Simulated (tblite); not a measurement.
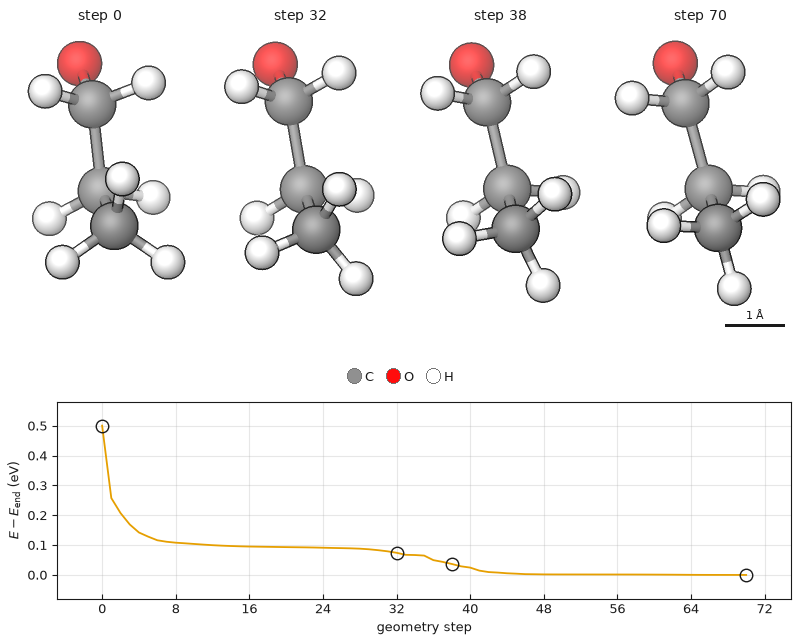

Frames of a relaxation of C3H7O (multiplicity 2), marked on the history of the run. Style: ball-and-stick. Shown from a free direction.

These are results of GFN2-xTB geometry optimisation, gas phase in tblite 0.8.0, not measurements. 

**What happens along the run?**

The largest move after the best rigid fit is that of an H atom, 0.80 Å. Largest moves by element: H 0.80 Å, C 0.15 Å, O 0.07 Å. Near-neighbour distances that change, for instance: C–O 1.401 → 1.308 Å, C–H 1.130 → 1.088 Å, C–H 1.108 → 1.092 Å, C–C 1.519 → 1.531 Å. Bond angles that change, for instance: H–C–H 107.9° → 99.0°, C–C–C 104.7° → 112.2°, C–C–O 111.5° → 118.1°. Among other motions, groups turn about C–C by about 50°. The energy falls by 0.500 eV in 70 geometry steps. The run took 0.23 s on 1 thread of Arm Neoverse V1, on a shared host. From step 0 to 32: H atoms move most (0.35 Å), energy −0.426 eV. From step 32 to 38: an H atom moves most (0.29 Å), energy −0.037 eV. From step 38 to 70: an H atom moves most (0.23 Å), energy −0.037 eV.
